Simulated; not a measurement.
C2H6AlN: frequency calculation

System: C2H6AlN, SMILES CC#[N+][AlH3-].
Method: MP2/6-31G*, RHF.

The geometry was optimised with MP2/6-31G*. Figures and captions count atoms from 1; the log counts them from 0 in places.

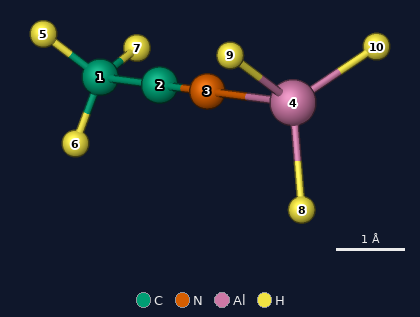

Fig. 1: The structure as given in the input (ball-and-stick view, seen at a tilt; atoms are numbered from 1 in the order of the input). Sticks mark near contacts.

Input:
```yaml
crystal:
  periodic: [false, false, false]
  atoms:
    - {symbol: C, position_ang: [-1.022434, 1.578971, -1.244130]}
    - {symbol: C, position_ang: [-0.358472, 0.557565, -0.442162]}
    - {symbol: N, position_ang: [0.174776, -0.262548, 0.201848]}
    - {symbol: Al, position_ang: [1.131469, -1.731101, 1.356292]}
    - {symbol: H, position_ang: [-1.524204, 2.291504, -0.586693]}
    - {symbol: H, position_ang: [-1.759435, 1.109031, -1.898104]}
    - {symbol: H, position_ang: [-0.283371, 2.105230, -1.851207]}
    - {symbol: H, position_ang: [0.558504, -3.031796, 0.615845]}
    - {symbol: H, position_ang: [0.514750, -1.353417, 2.786466]}
    - {symbol: H, position_ang: [2.651318, -1.314539, 1.064846]}
basis:
  gaussian:
    orbitals: "6-31G*"
phonons:
  temperatures:
    t_min: 298.15
    t_max: 298.15
    t_step: 1
correlation:
  method: mp2
```

Hardware: 1 thread of Arm Neoverse V2, 112 GiB of memory available, shared host.

Launched with:
```bash
dft run run.yaml --threads 1 --pin off --max-ram 3480MiB --events-out events.jsonl --progress --plain --runs-dir runs
```

Log:
```
Functional definition: HF
  name "HF"
  exchange = exact_x
  correlation = 0
these checks for a lower state are left out or cut short: cluster_reference
859 factors; integrals over basis functions are off by at most 5.1e-4 eV
mean field evaluation 1: about -10216.7804 eV, gradient 3.1e1 eV
mean field evaluation 2: about -10216.8467 eV, gradient 3.1e1 eV
mean field evaluation 4: about -10219.6618 eV, gradient 3.7e0 eV
mean field evaluation 8: about -10219.7266 eV, gradient 2.5e-1 eV
mean field -10219.72679823 eV, -375.5680326552 hartree, gradient 1.1e-6 eV, S^2 0.000000; 0 other end points of the search recorded, 0 dependent functions left out
8 core orbitals not correlated: weight in the atoms' cores, before any rotation towards them, 1.000 or more for the frozen orbitals, at most 0.000 for the correlated occupied ones
reference -10219.72679823 eV, -375.5680326552 hartree; 11, 11 occupied and 57, 57 virtual orbitals, 859 factors
second order -12.88387347 eV of doubles, -0.00000000 eV of singles
the calculation of the forces begins
mean field evaluation 16: about -10219.6435 eV, gradient 4.5e-1 eV
these checks for a lower state are left out or cut short: starts, cluster_reference, orbital_swaps, neighbouring_geometries, increment
859 factors; integrals over basis functions are off by at most 5.1e-4 eV
mean field -10219.72590495 eV, -375.5679998279 hartree, gradient 1.6e-6 eV, S^2 0.000000; 0 other end points of the search recorded, 0 dependent functions left out
[... from here on the field's lines of each further geometry are left out, up to the last ...]
8 core orbitals not correlated: weight in the atoms' cores, before any rotation towards them, 1.000 or more for the frozen orbitals, at most 0.000 for the correlated occupied ones
reference -10219.72687130 eV, -375.5680353408 hartree; 11, 11 occupied and 57, 57 virtual orbitals, 859 factors
second order -12.88379494 eV of doubles, -0.00000000 eV of singles
the calculation of the forces begins
these checks for a lower state are left out or cut short: starts, cluster_reference, orbital_swaps, neighbouring_geometries, increment
859 factors; integrals over basis functions are off by at most 5.1e-4 eV
mean field -10219.72671298 eV, -375.5680295224 hartree, gradient 1.3e-6 eV, S^2 0.000000; 0 other end points of the search recorded, 0 dependent functions left out
8 core orbitals not correlated: weight in the atoms' cores, before any rotation towards them, 1.000 or more for the frozen orbitals, at most 0.000 for the correlated occupied ones
reference -10219.72671298 eV, -375.5680295224 hartree; 11, 11 occupied and 57, 57 virtual orbitals, 859 factors
second order -12.88395293 eV of doubles, -0.00000000 eV of singles
the calculation of the forces begins
Total energy: -10232.61067169 eV, -376.0415062722 hartree
Atom 0 at    -1.022434     1.578971    -1.244130 Å, force     0.000185    -0.000038     0.000108 eV/Å
Atom 1 at    -0.358472     0.557565    -0.442162 Å, force    -0.000234     0.000219    -0.000261 eV/Å
Atom 2 at     0.174776    -0.262548     0.201848 Å, force     0.000156    -0.000008     0.000124 eV/Å
Atom 3 at     1.131469    -1.731101     1.356292 Å, force     0.000052     0.000037     0.000006 eV/Å
Atom 4 at    -1.524204     2.291504    -0.586693 Å, force    -0.000163     0.000001    -0.000027 eV/Å
Atom 5 at    -1.759435     1.109031    -1.898104 Å, force     0.000049    -0.000128    -0.000065 eV/Å
Atom 6 at    -0.283371     2.105230    -1.851207 Å, force    -0.000079     0.000109     0.000019 eV/Å
Atom 7 at     0.558504    -3.031796     0.615845 Å, force    -0.000086     0.000056     0.000009 eV/Å
Atom 8 at     0.514750    -1.353417     2.786466 Å, force     0.000096    -0.000038     0.000017 eV/Å
Atom 9 at     2.651318    -1.314539     1.064846 Å, force     0.000023    -0.000210     0.000070 eV/Å
Dipole moment:    -0.769269     1.182057    -0.928693 e Å
Vibrations: 13.51 92.37 92.39 279.37 347.34 347.36 527.52 527.58 777.31 797.53 797.53 968.50 1087.71 1087.72 1464.67 1526.01 1526.02 1924.54 1924.57 1934.61 2299.71 3128.65 3228.94 3228.96 cm⁻¹, zero-point energy 1.855450 eV
Checks for a lower state left out: cluster_reference
```

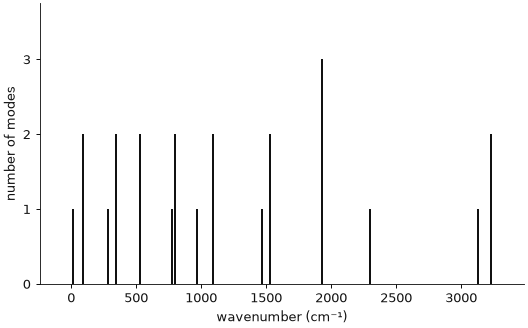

Fig. 2: Harmonic vibrational wavenumbers from the force constants; neighbouring modes closer than 15 cm⁻¹ are counted in one stick. 24 modes from 14 to 3229 cm⁻¹, none imaginary.

Summary:

- outcome: converged
- total energy: −376.041506 hartree
- SCF energy: −375.568033 hartree
- MP2 energy: −376.041506 hartree
- correlation energy: −0.473474 hartree
- basis functions: 76
- largest force: 0.000 eV/Å
- SCF solution under orbital rotations: stable
- zero-point energy: 0.068187 hartree
- wavenumbers, lowest and highest: 14 and 3229 cm⁻¹
- wall time: 2.1 min
- peak memory: 0.15 GiB
